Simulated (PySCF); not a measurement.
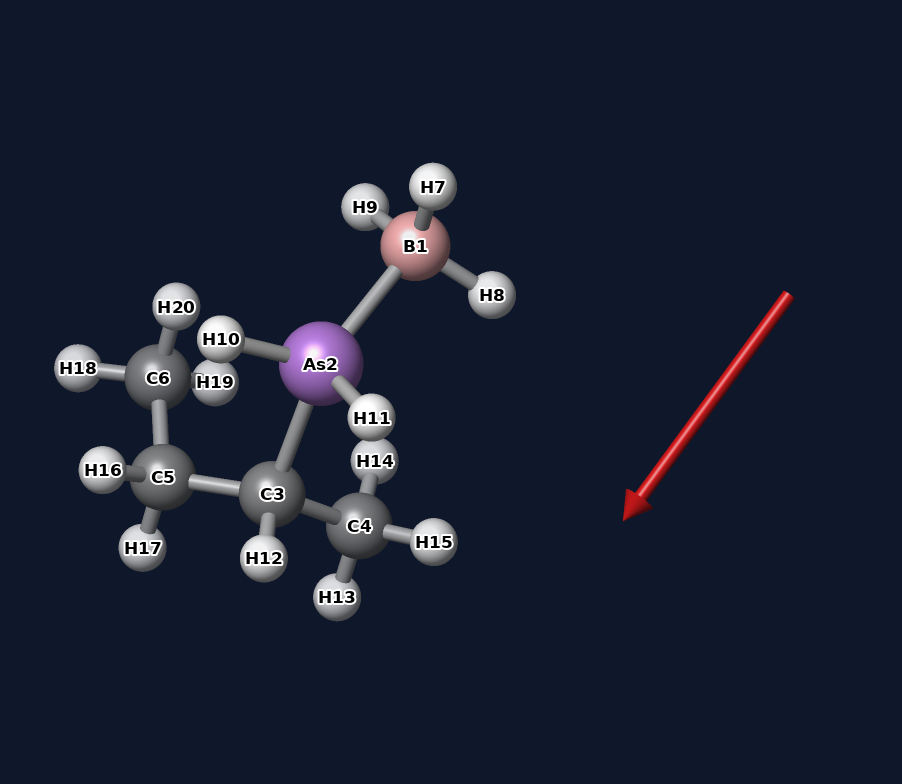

The arrow beside the molecule shows the direction of the dipole moment, from the negative to the positive end (its length means nothing). The geometry was computed by an optimisation with GFN2-xTB. No frequency run is at hand to confirm it as a minimum. Level of theory: PBE0/def2-SVPD, gas phase (PySCF 2.14.0).

> Estimate the dipole moment.

4.66 D; it points from the side of H7 to the side of H17 (the outermost atoms at the two ends).

The geometry is semi-empirical. Around As, B such bond lengths and angles can be off by a tenth of an ångström or more and by several degrees, and values that hang on the shape move with them.

Time and hardware: the TDDFT PBE0/def2-SVPD run behind this (20 atoms in its input) took 2 min (wall time) on one thread of Arm Neoverse N1, with a peak memory of 1 GiB. The host was shared with other jobs.
